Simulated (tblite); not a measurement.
Geometry relaxation, with input and output: C₉H₁₀Si (part 1 of 3)

- system: C₉H₁₀Si
- method: GFN2-xTB geometry optimisation, gas phase (tblite 0.8.0)

It belongs to a series of runs on one base structure; here: H on C replaced by Ph.

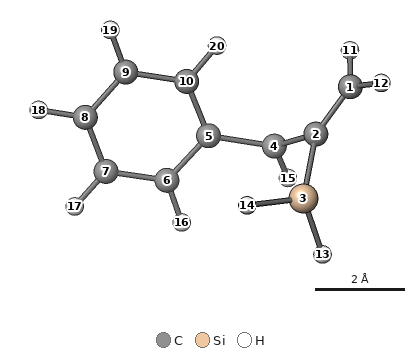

The structure as given in the input (ball-and-stick view, seen at a tilt; atoms are numbered from 1 in the order of the input). Bond lengths as drawn: C–C 1.33 to 1.53 Å, C–H 1.08 to 1.10 Å, C–Si 1.70 Å and H–Si 1.48 to 1.49 Å.

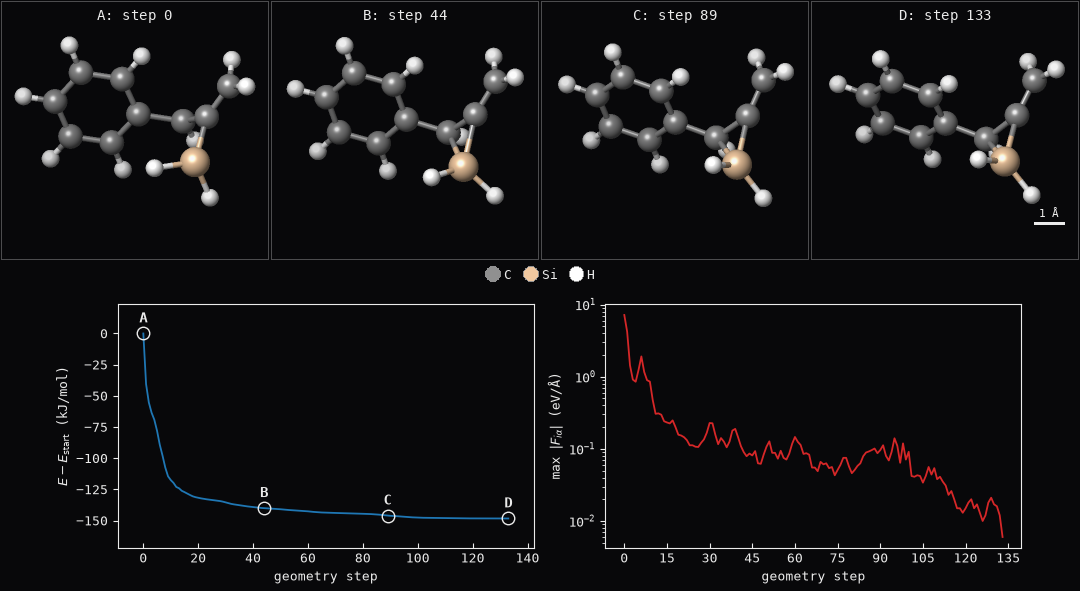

Frames of the relaxation (ball-and-stick view, seen at a tilt) above the curves, on which the letters mark them (steps are counted from 0).

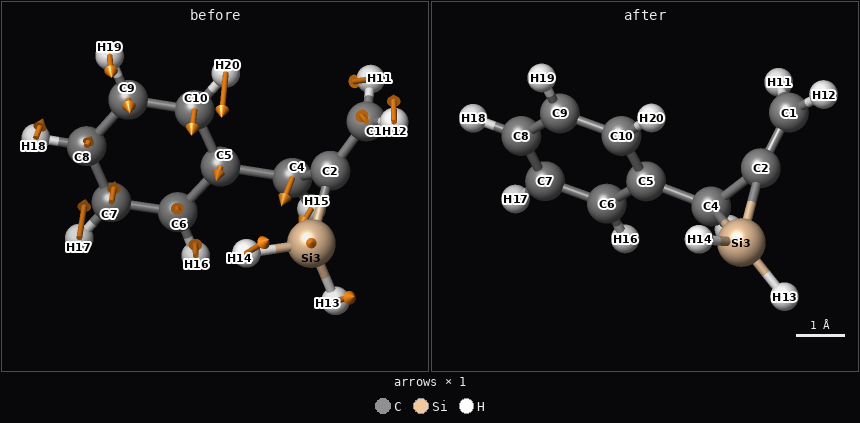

Before (left) and after (right) the relaxation, at one scale (ball-and-stick view, seen at a tilt). The orange arrows give the displacements, at true length. Over 133 geometry steps the energy falls by 148.3 kJ/mol. The largest force component goes from 7.2 to 0.006 eV/Å. The largest move after the best rigid fit is that of H20, 1.32 Å. Largest moves by element: H 1.32 Å, C 0.75 Å, Si 0.24 Å. Among the contacts that change: Si3–C4 2.309 → 1.930 Å, C2–Si3 1.703 → 1.851 Å, C2–C4 1.418 → 1.508 Å, C4–C5 1.526 → 1.468 Å. Among the angles that change: Si3–C2–C4 95.0° → 69.3°, C1–C2–Si3 135.7° → 154.6°, C5–C4–H15 119.7° → 112.7°. (Atoms are counted from 1 in the order of the input.)

The input that produced these results follows, with the program's output.

Input
```
{"job": {"kind": "relax", "xc": "GFN2-xTB", "basis": "xTB"}, "charge": 0, "multiplicity": 1}
C     -2.850900    -1.488400     0.424800
C     -2.217900    -0.410700    -0.043600
Si    -2.339600     1.271800     0.190200
C     -1.133900    -0.330400    -0.954100
C      0.281300    -0.127800    -0.419600
C      1.105800     0.878200    -0.961700
C      2.421600     1.065700    -0.511600
C      2.945700     0.236300     0.484600
C      2.156100    -0.788700     1.010700
C      0.837700    -0.965000     0.558400
H     -2.570700    -2.484600     0.105700
H     -3.691100    -1.414600     1.125700
H     -2.800500     2.088600    -0.964200
H     -1.291900     1.953900     0.979900
H     -1.377600    -0.010900    -1.953600
H      0.726100     1.531100    -1.730000
H      3.036200     1.854500    -0.930600
H      3.956900     0.365000     0.831200
H      2.552000    -1.442700     1.779200
H      0.249400    -1.770600     0.975700
```

The first line tells a small driver script what to run in tblite; the rest is the geometry in Å.

Launch command:
```bash
OMP_NUM_THREADS=1 python <driver script> task.json out
```

Output
```
step      E/eV     max force
  0    -705.80154    7.220
  1    -706.22197    5.515
  2    -706.37417    2.317
  3    -706.45913    0.987
  4    -706.51776    0.976
  5    -706.60999    1.570
  6    -706.72655    2.563
  7    -706.81658    1.450
  8    -706.91519    1.109
  9    -706.98782    1.135
 10    -707.01928    0.643
 11    -707.04276    0.343
 12    -707.07626    0.328
 13    -707.08744    0.327
 14    -707.10827    0.306
 15    -707.11932    0.246
 16    -707.13153    0.327
 17    -707.14313    0.333
 18    -707.15418    0.288
 19    -707.16121    0.221
 20    -707.16646    0.169
 21    -707.17110    0.178
 22    -707.17519    0.155
 23    -707.17876    0.135
 24    -707.18179    0.125
 25    -707.18444    0.137
 26    -707.18706    0.142
 27    -707.19005    0.148
 28    -707.19377    0.166
 29    -707.19856    0.223
 30    -707.20452    0.253
 31    -707.21110    0.248
 32    -707.21692    0.175
 33    -707.22116    0.143
 34    -707.22435    0.169
 35    -707.22762    0.150
 36    -707.23142    0.115
 37    -707.23512    0.137
 38    -707.23821    0.182
 39    -707.24094    0.190
 40    -707.24391    0.151
 41    -707.24705    0.113
 42    -707.24948    0.092
 43    -707.25106    0.084
 44    -707.25247    0.089
 45    -707.25414    0.093
 46    -707.25588    0.097
 47    -707.25726    0.077
 48    -707.25839    0.073
 49    -707.25974    0.087
 50    -707.26165    0.109
 51    -707.26400    0.133
 52    -707.26614    0.092
 53    -707.26787    0.089
 54    -707.26933    0.092
 55    -707.27098    0.103
 56    -707.27237    0.088
 57    -707.27359    0.083
 58    -707.27486    0.094
 59    -707.27660    0.131
 60    -707.27890    0.159
 61    -707.28143    0.148
 62    -707.28367    0.123
 63    -707.28553    0.106
 64    -707.28712    0.099
 65    -707.28847    0.110
 66    -707.28943    0.073
 67    -707.29012    0.076
 68    -707.29070    0.066
 69    -707.29149    0.087
 70    -707.29236    0.064
 71    -707.29314    0.064
 72    -707.29375    0.054
 73    -707.29431    0.058
 74    -707.29497    0.059
 75    -707.29572    0.068
 76    -707.29651    0.066
 77    -707.29729    0.076
 78    -707.29805    0.076
 79    -707.29875    0.061
 80    -707.29937    0.063
 81    -707.29996    0.061
 82    -707.30072    0.067
 83    -707.30184    0.091
 84    -707.30323    0.096
 85    -707.30485    0.101
 86    -707.30674    0.115
 87    -707.30910    0.129
 88    -707.31191    0.139
 89    -707.31449    0.107
 90    -707.31617    0.104
 91    -707.31718    0.121
 92    -707.31871    0.085
 93    -707.32046    0.071
 94    -707.32255    0.127
 95    -707.32442    0.199
 96    -707.32598    0.141
 97    -707.32736    0.090
 98    -707.32890    0.128
 99    -707.32991    0.105
100    -707.33096    0.109
101    -707.33180    0.047
102    -707.33246    0.045
103    -707.33281    0.052
104    -707.33311    0.048
105    -707.33337    0.049
106    -707.33376    0.047
107    -707.33432    0.061
108    -707.33483    0.054
109    -707.33529    0.057
110    -707.33572    0.049
111    -707.33613    0.053
112    -707.33648    0.048
113    -707.33677    0.038
114    -707.33704    0.026
115    -707.33726    0.031
116    -707.33742    0.023
117    -707.33751    0.021
118    -707.33758    0.019
119    -707.33764    0.016
120    -707.33769    0.016
121    -707.33774    0.019
122    -707.33780    0.024
123    -707.33787    0.021
124    -707.33794    0.017
125    -707.33799    0.013
126    -707.33802    0.012
127    -707.33806    0.015
128    -707.33812    0.019
129    -707.33819    0.022
130    -707.33826    0.020
131    -707.33832    0.017
132    -707.33835    0.012
133    -707.33837    0.008
```

Trajectory as extended XYZ (Å, eV, eV/Å), 24 of the 134 frames kept, from step=0 to step=133
```
20
Properties=species:S:1:pos:R:3:forces:R:3 step=0 energy=-705.80154
C    -2.8509   -1.4884    0.4248   -0.2870   0.1060   0.1880
C    -2.2179   -0.4107   -0.0436   -0.8820  -7.1640   0.1460
Si   -2.3396    1.2718    0.1902    0.2170   6.4210   0.2560
C    -1.1339   -0.3304   -0.9541    2.5190   1.4380   0.6730
C     0.2813   -0.1278   -0.4196   -1.0120  -0.2490  -1.0080
C     1.1058    0.8782   -0.9617    0.7720  -0.2350   0.4450
C     2.4216    1.0657   -0.5116   -0.7050  -0.5300   0.1300
C     2.9457    0.2363    0.4846   -0.6470  -0.2010  -0.2360
C     2.1561   -0.7887    1.0107   -0.6730   0.4140  -0.5080
C     0.8377   -0.9650    0.5584    0.5370   0.2590   0.1890
H    -2.5707   -2.4846    0.1057   -0.0340   0.1140   0.0990
H    -3.6911   -1.4146    1.1257    0.4660  -0.0450  -0.3370
H    -2.8005    2.0886   -0.9642    0.0650  -0.2370   0.4540
H    -1.2919    1.9539    0.9799   -0.3840  -0.1670  -0.1580
H    -1.3776   -0.0109   -1.9536    0.3580  -0.0270  -0.1330
H     0.7261    1.5311   -1.7300   -0.1120   0.0210  -0.0780
H     3.0362    1.8545   -0.9306   -0.1440  -0.0980   0.0230
H     3.9569    0.3650    0.8312    0.0770   0.0590   0.0180
H     2.5520   -1.4427    1.7792   -0.0660   0.0650  -0.1400
H     0.2494   -1.7706    0.9757   -0.0660   0.0550  -0.0220
20
Properties=species:S:1:pos:R:3:forces:R:3 step=6 energy=-706.72655
C    -2.8458   -1.5724    0.4099   -1.3230  -1.9090   1.0840
C    -2.2161   -0.5266    0.0002    0.8670   0.5960  -0.5700
Si   -2.2286    1.2980    0.1032    1.1170   1.6120  -0.5560
C    -1.0892   -0.0094   -0.8134   -0.6260  -0.3490  -0.6620
C     0.3255   -0.1468   -0.4700   -1.0350   0.5210   0.4440
C     1.1341    0.8469   -0.9933   -0.0200   0.0240  -0.0850
C     2.3952    1.0292   -0.5167    0.4890   0.1070  -0.1680
C     2.9091    0.2147    0.4686   -0.0210   0.1090  -0.0430
C     2.0965   -0.7641    0.9865    0.4690  -0.2440   0.0480
C     0.8078   -0.9443    0.5455    0.1440  -0.2630  -0.0540
H    -2.6015   -2.6185    0.1475   -0.0660   0.7420   0.1470
H    -3.6946   -1.4401    1.1158    0.5600  -0.3700  -0.6220
H    -2.8261    2.1357   -0.9805   -0.0020  -0.3810   0.6950
H    -1.2804    1.9973    1.0182   -0.7290  -0.2630  -0.1700
H    -1.2439   -0.0355   -1.8975   -0.1310  -0.1070   0.2470
H     0.7240    1.5136   -1.7236   -0.0860   0.1790  -0.3050
H     2.9835    1.8165   -0.9169    0.5000   0.5410  -0.2590
H     3.9116    0.3664    0.8184    0.1910  -0.0270   0.1670
H     2.5051   -1.4109    1.7263    0.0980  -0.4050   0.5440
H     0.2287   -1.7389    0.9688   -0.3950  -0.1150   0.1170
20
Properties=species:S:1:pos:R:3:forces:R:3 step=12 energy=-707.07626
C    -2.8538   -1.5871    0.4335   -0.2490  -0.1630   0.1370
C    -2.2409   -0.5067    0.0143    0.2220   0.0400  -0.1280
Si   -2.1085    1.3432    0.0209    0.0280   0.2360   0.0260
C    -1.1120   -0.0421   -0.8507   -0.0370   0.0560   0.0820
C     0.2946   -0.0943   -0.4208    0.0920  -0.1660  -0.2680
C     1.1344    0.8681   -0.9864    0.0720   0.0570   0.0380
C     2.4265    1.0399   -0.5435    0.0730  -0.0520   0.1870
C     2.9188    0.2157    0.4642   -0.0530  -0.0890  -0.0550
C     2.1202   -0.7956    0.9808    0.0100   0.1560   0.0020
C     0.8120   -0.9538    0.5435   -0.0060   0.1300   0.0410
H    -2.5924   -2.6005    0.1497    0.1080   0.1630  -0.0240
H    -3.7019   -1.4950    1.1026    0.0720  -0.1200  -0.0610
H    -2.8693    2.1310   -0.9249   -0.2120   0.0940   0.0820
H    -1.3386    2.0072    1.0540   -0.1480   0.0440   0.0910
H    -1.2695   -0.0780   -1.9231    0.0660  -0.3100   0.0110
H     0.7259    1.5197   -1.7492    0.0510  -0.0160   0.0330
H     3.0309    1.8478   -0.9416   -0.0010  -0.1860   0.0090
H     3.9231    0.3622    0.8381   -0.0470  -0.0360  -0.0140
H     2.5054   -1.4413    1.7636   -0.0330   0.0570  -0.1500
H     0.1900   -1.7298    0.9722   -0.0070   0.1060  -0.0390
20
Properties=species:S:1:pos:R:3:forces:R:3 step=17 energy=-707.14313
C    -2.8561   -1.5741    0.4338    0.2480   0.1800  -0.1310
C    -2.2316   -0.4850    0.0281   -0.1660  -0.0220   0.2240
Si   -2.0825    1.3776   -0.0075   -0.1440  -0.2210  -0.0120
C    -1.1112   -0.0464   -0.8623    0.0460   0.1410  -0.0090
C     0.3077   -0.1001   -0.4554   -0.0240   0.1570   0.2120
C     1.1510    0.8775   -0.9839   -0.0300  -0.0570  -0.1620
C     2.4402    1.0368   -0.5310    0.0510  -0.0650  -0.0950
C     2.9286    0.2006    0.4606   -0.0460   0.0770   0.0460
C     2.1111   -0.7837    0.9825    0.0190  -0.0580   0.0010
C     0.8061   -0.9274    0.5418   -0.0460  -0.0760  -0.0700
H    -2.5512   -2.5661    0.1389    0.1070  -0.0830  -0.0950
H    -3.7069   -1.5453    1.0957   -0.0140   0.1200   0.0070
H    -2.9507    2.1597   -0.8701   -0.0490   0.0120   0.0730
H    -1.4045    2.0324    1.0994   -0.0590  -0.0050  -0.0730
H    -1.2602   -0.1948   -1.9266   -0.0390  -0.0950  -0.0160
H     0.7497    1.5248   -1.7514    0.0680   0.0690  -0.0210
H     3.0632    1.8127   -0.9494    0.0490   0.0290   0.0080
H     3.9256    0.3443    0.8442    0.0920  -0.0580  -0.0070
H     2.4969   -1.4432    1.7447   -0.0290  -0.0360   0.0720
H     0.1696   -1.6897    0.9651   -0.0310  -0.0080   0.0490
20
Properties=species:S:1:pos:R:3:forces:R:3 step=23 energy=-707.17876
C    -2.8273   -1.5761    0.4276    0.0340   0.0160  -0.0240
C    -2.2174   -0.4708    0.0595    0.0410   0.0040  -0.0020
Si   -2.1230    1.3815   -0.0164   -0.0350  -0.0140  -0.0100
C    -1.1130   -0.0227   -0.8573   -0.0320  -0.0290   0.0260
C     0.3083   -0.0624   -0.4411   -0.0670  -0.0550  -0.0440
C     1.1694    0.8796   -1.0031   -0.0300   0.0240   0.0600
C     2.4633    1.0147   -0.5486   -0.0400   0.0450   0.0370
C     2.9285    0.1932    0.4657    0.0670  -0.0720  -0.0930
C     2.1053   -0.7913    0.9801   -0.0480  -0.0030   0.0490
C     0.7981   -0.9178    0.5393   -0.0330   0.0860   0.0010
H    -2.4954   -2.5554    0.1045   -0.0330   0.0350   0.0490
H    -3.6910   -1.5423    1.0780    0.0720  -0.0990  -0.0480
H    -3.0261    2.1825   -0.8212   -0.0690  -0.0300  -0.0030
H    -1.4603    2.0449    1.0935    0.0050   0.0230  -0.0450
H    -1.2626   -0.2800   -1.9053    0.0130   0.1120   0.0740
H     0.7853    1.5437   -1.7665    0.0350  -0.0320  -0.0040
H     3.0927    1.7915   -0.9541    0.0900  -0.0090  -0.0500
H     3.9335    0.3157    0.8391    0.0360  -0.0250   0.0210
H     2.4764   -1.4502    1.7509   -0.0020  -0.0290   0.0320
H     0.1499   -1.6676    0.9723   -0.0020   0.0520  -0.0260
20
Properties=species:S:1:pos:R:3:forces:R:3 step=29 energy=-707.19856
C    -2.7910   -1.5859    0.4176   -0.1380  -0.1420   0.1030
C    -2.2033   -0.4599    0.0881    0.0560  -0.0430  -0.1670
Si   -2.1722    1.3886   -0.0264    0.0160   0.0690   0.0710
C    -1.1163    0.0079   -0.8392   -0.0200  -0.0190  -0.0110
C     0.3050   -0.0262   -0.4302    0.0160   0.0340  -0.0180
C     1.1817    0.8981   -0.9952    0.0990  -0.0030  -0.0110
C     2.4840    1.0049   -0.5503    0.0630  -0.1070  -0.0370
C     2.9463    0.1573    0.4463   -0.0480   0.0860   0.1520
C     2.0951   -0.7913    0.9883   -0.0190  -0.0130  -0.0240
C     0.7832   -0.8828    0.5531    0.0110   0.0150   0.0090
H    -2.4535   -2.5613    0.0931    0.1070   0.0520  -0.0380
H    -3.6601   -1.5930    1.0567   -0.0390  -0.0230   0.0510
H    -3.1253    2.1692   -0.7907   -0.0640  -0.0560  -0.0490
H    -1.4941    2.0725    1.0559    0.0300   0.0850   0.0480
H    -1.2683   -0.2668   -1.8790    0.0070   0.0660  -0.0480
H     0.8239    1.5468   -1.7827   -0.0290   0.0470   0.0300
H     3.1429    1.7501   -0.9775   -0.0310  -0.0580   0.0130
H     3.9513    0.2669    0.8305   -0.0080  -0.0620  -0.0810
H     2.4455   -1.4602    1.7639    0.0130   0.0430  -0.0530
H     0.1202   -1.6240    0.9744   -0.0210   0.0310   0.0600
20
Properties=species:S:1:pos:R:3:forces:R:3 step=35 energy=-707.22762
C    -2.7580   -1.6119    0.4167    0.0850   0.0540  -0.0630
C    -2.2077   -0.4646    0.0804   -0.0700   0.0650   0.0510
Si   -2.2351    1.3922   -0.0067    0.0220   0.0370   0.0120
C    -1.1261    0.0531   -0.8273    0.0340   0.0510  -0.0200
C     0.2979    0.0247   -0.4195    0.0460  -0.0110   0.0570
C     1.2096    0.9110   -0.9937   -0.0260   0.0030  -0.0220
C     2.5216    0.9656   -0.5619   -0.0300   0.0090   0.0100
C     2.9562    0.1305    0.4566   -0.0130  -0.0800  -0.1260
C     2.0728   -0.7841    1.0043    0.0310   0.0150   0.0050
C     0.7575   -0.8304    0.5750    0.0070  -0.0350   0.0550
H    -2.3604   -2.5555    0.0725    0.0340  -0.0760  -0.0130
H    -3.6290   -1.6752    1.0526    0.0560   0.0490  -0.0020
H    -3.2622    2.0940   -0.7685    0.0920  -0.0990   0.0450
H    -1.5251    2.1472    1.0136   -0.0940  -0.0100   0.0080
H    -1.2701   -0.1860   -1.8755    0.0070   0.0100  -0.0860
H     0.8701    1.5689   -1.7820    0.0090   0.0240  -0.0020
H     3.2105    1.6702   -1.0099   -0.0550  -0.0320   0.0010
H     3.9831    0.1727    0.7931   -0.0580   0.0050   0.0130
H     2.4147   -1.4660    1.7710   -0.0440   0.0230   0.0080
H     0.0743   -1.5461    1.0061   -0.0320  -0.0020   0.0690
20
Properties=species:S:1:pos:R:3:forces:R:3 step=40 energy=-707.24391
C    -2.7060   -1.6258    0.3995    0.0290   0.0250  -0.0030
C    -2.2097   -0.4521    0.0708    0.1450  -0.0340  -0.0220
Si   -2.2626    1.4023    0.0098   -0.0030  -0.0650  -0.0270
C    -1.1281    0.0983   -0.8253    0.0190  -0.0380  -0.0150
C     0.2934    0.0583   -0.4022   -0.0580  -0.0090  -0.0430
C     1.2203    0.9183   -0.9946   -0.0290  -0.0300   0.0180
C     2.5373    0.9310   -0.5790   -0.0080  -0.0280  -0.0300
C     2.9597    0.0792    0.4273   -0.0080   0.0300   0.0740
C     2.0538   -0.7850    1.0137   -0.0470  -0.0510  -0.0150
C     0.7319   -0.7951    0.6063   -0.0390   0.0200  -0.0530
H    -2.2746   -2.5577    0.0514   -0.0300   0.0770  -0.0020
H    -3.5710   -1.7160    1.0418    0.0660  -0.0150  -0.0100
H    -3.3436    2.0091   -0.7412   -0.0230   0.0620  -0.0630
H    -1.5898    2.2107    1.0052   -0.0370   0.0120   0.1040
H    -1.2596   -0.1230   -1.8832    0.0230   0.0430   0.0520
H     0.9062    1.5939   -1.7799   -0.0730  -0.0590   0.0260
H     3.2436    1.6059   -1.0388    0.0000   0.0360  -0.0350
H     3.9838    0.1029    0.7657    0.0580  -0.0270  -0.0220
H     2.3791   -1.4639    1.7875    0.0080  -0.0100   0.0540
H     0.0308   -1.4806    1.0621    0.0070   0.0600   0.0120
20
Properties=species:S:1:pos:R:3:forces:R:3 step=46 energy=-707.25588
C    -2.6589   -1.6277    0.3904   -0.0540  -0.0540   0.0160
C    -2.1833   -0.4481    0.0639   -0.0400   0.0280  -0.0360
Si   -2.2800    1.4022    0.0205   -0.0270   0.0930   0.0020
C    -1.1219    0.1253   -0.8296   -0.0120  -0.0030   0.0130
C     0.2895    0.0668   -0.4003    0.0390   0.0260   0.0350
C     1.2229    0.9110   -0.9964    0.0570   0.0020  -0.0270
C     2.5440    0.9049   -0.5944    0.0120   0.0020   0.0330
C     2.9572    0.0535    0.4198    0.0220  -0.0160  -0.0180
C     2.0387   -0.7908    1.0217    0.0270   0.0480  -0.0100
C     0.7148   -0.7768    0.6195    0.0320   0.0000   0.0550
H    -2.2259   -2.5482    0.0241    0.0160  -0.0200  -0.0130
H    -3.5128   -1.7312    1.0426    0.0220  -0.0370   0.0340
H    -3.3731    1.9768   -0.7488    0.0580   0.0240  -0.0050
H    -1.6601    2.2347    1.0375   -0.0510  -0.0650   0.0090
H    -1.2448   -0.0706   -1.8913   -0.0200   0.0100  -0.0060
H     0.8943    1.5864   -1.7732    0.0100   0.0040  -0.0530
H     3.2513    1.5763   -1.0646   -0.0220  -0.0570   0.0320
H     3.9900    0.0515    0.7396   -0.0280  -0.0070  -0.0140
H     2.3527   -1.4609    1.8122   -0.0150   0.0550  -0.0480
H     0.0002   -1.4244    1.1038   -0.0290  -0.0310   0.0010
```

Timing: the GFN2-xTB geometry optimisation behind this (20 atoms in its input) took 2.2 s (wall time) on one thread of Arm Neoverse N1, with a peak memory of 0.18 GiB. The host was shared, so the time is rough.
